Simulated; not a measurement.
## Electronic structure of Cl₂···CH₃F (SMILES ClCl.CF) in real space

```tsv
atom	x (Å)	y (Å)	z (Å)
Cl	-0.2792	0.0943	-4.0554
Cl	-0.1456	-0.5021	-2.1648
C	0.0869	0.1382	1.2764
F	0.0459	-1.0573	0.5848
H	0.9621	0.7040	0.9521
H	0.1533	-0.0785	2.3442
H	-0.8235	0.7012	1.0626
```

Geometry: PBE0-D4/def2-TZVP.

Theory: RKS PBE0-D4/def2-TZVPPD.

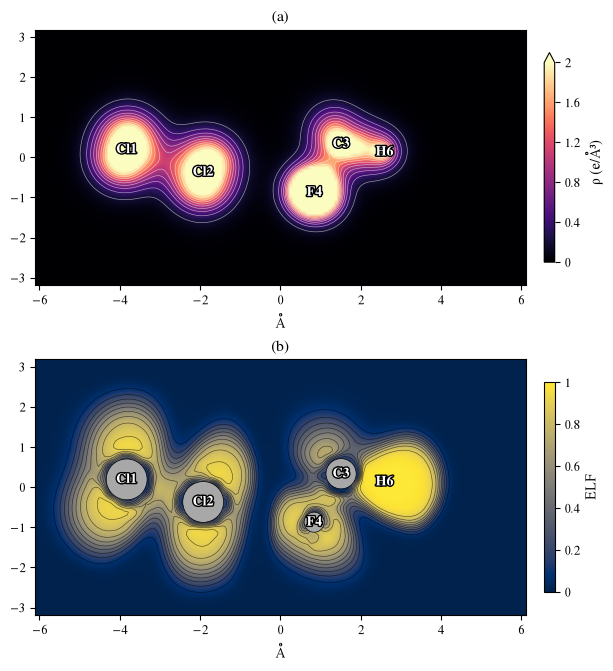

Figure 1. (a) electron density; (b) electron localisation function on the plane of atoms F4, C3 and H6. Grey discs cover the atomic cores in the ELF map.

**Interpret the plot.**

- The section cuts through Cl, C, F and H sites.
- Cl2···F4 (2.81 Å): the density falls to about 0.08 e/Å³ on the way; the ELF dips to about 0 between them.
- C–F (1.38 Å): ρ at the midpoint is about 2.1 e/Å³, with its minimum of 1.6 e/Å³ about 0.5 Å from C; the ELF peaks at about 0.85 between the atoms (a shared but strongly polarised pair).
- Cl–Cl (1.99 Å): the density is about 1.1 e/Å³ at the midpoint; the ELF peaks at about 0.80 between the atoms (localised, covalent bonding).
- C–H (1.09 Å): ρ at the midpoint is about 2.1 e/Å³; the ELF climbs to about 1 towards the hydrogen, as it does in any bond to H: an ordinary covalent bond to hydrogen.
- The ELF also peaks beside F4, Cl2 and Cl1, away from the bonds: lone-pair regions.

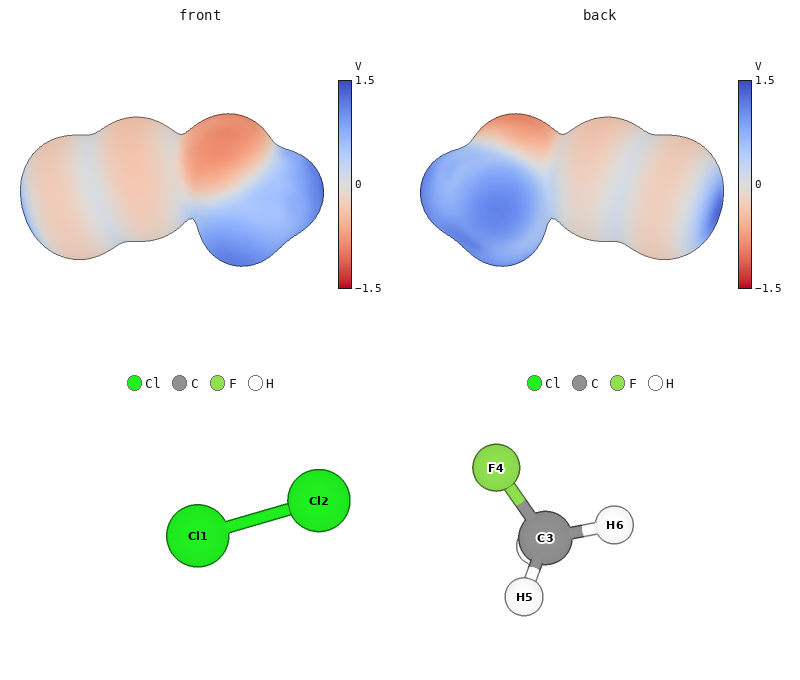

Figure 2. The molecular electrostatic potential painted on the density surface at 0.002 e/bohr³, seen from the front and from behind; red is negative and blue positive. The bare structure is drawn below in the same view.

**Which sites attract a positive test charge, and which a negative one?**

A positive charge is drawn to the negative regions and a negative charge to the positive ones. The most negative region (about −0.9 V) lies over F4, the most positive (about +1.2 V) over Cl1 and H6. Cl1 shows a σ-hole: about +1.2 V at the tip opposite its bond, against about −0.3 V on its flanks.

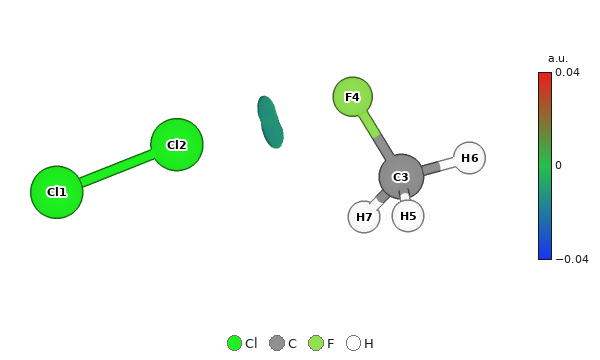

Figure 3. Non-covalent interaction (NCI) plot: the surface where the reduced density gradient is 0.5, for densities under 0.05 a.u., coloured by sign(λ₂)ρ; seen at a tilt.

**Identify the weak interactions.**

Between Cl2 on one side and F4 on the other: a weakly attractive contact (blue-green).

Time and hardware: the PBE0-D4/def2-TZVPPD run behind this (7 atoms in its input) took 0.95 s of wall time on 4 threads of AMD EPYC 9R45. Launch command: `dft run in.yaml --threads 4 --pin off --events-out ev --progress --plain --max-ram 9574MiB`. The host was shared with other jobs. The program was a development build.
